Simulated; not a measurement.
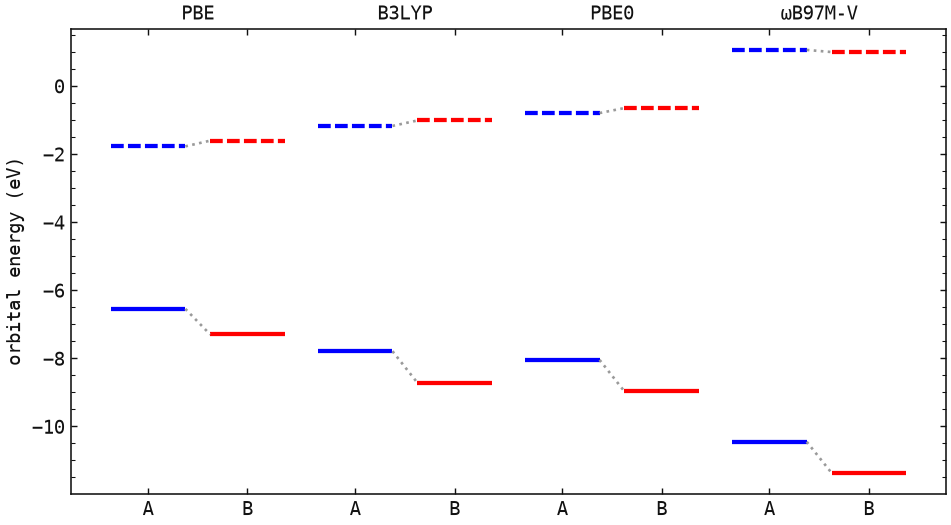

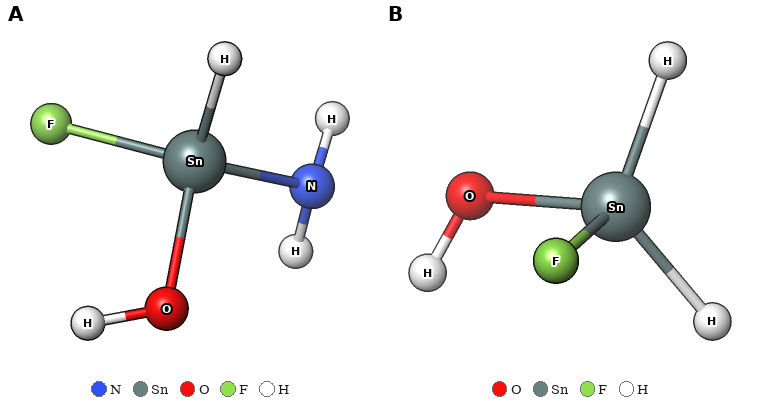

One change: A, SnNH₄OF (SMILES [NH2][Sn@H]([OH])[F]), becomes B, SnH₃OF (SMILES [OH][SnH2][F]). NH₂ on Sn is replaced by H. HOMO (solid) and LUMO (dashed) computed in def2-TZVPP at PBE0-D4/def2-TZVP geometries, both minima by their frequencies, gas phase. Empty levels above zero depend strongly on the basis.

What does the change do to HOMO and LUMO?

Answer. PBE: the HOMO falls by 0.75 eV, the LUMO rises by 0.17 eV, and the separation goes from 4.77 to 5.69 eV. B3LYP: the HOMO falls by 0.93 eV, the LUMO rises by 0.16 eV, and the separation goes from 6.62 to 7.70 eV. PBE0: the HOMO falls by 0.93 eV, the LUMO rises by 0.15 eV, and the separation goes from 7.25 to 8.32 eV. ωB97M-V: the HOMO falls by 0.91 eV, the LUMO falls by 0.06 eV, and the separation goes from 11.51 to 12.36 eV.

Do the functionals agree on the effect?

Answer. Not on every direction; the HOMO shift lies between −0.93 and −0.75 eV and the LUMO shift between −0.06 and 0.17 eV, while the separations themselves differ by up to 6.7 eV between functionals.

Known limits of this run: core potentials past krypton; spin-orbit coupling is left out, and with Sn it can shift these values.
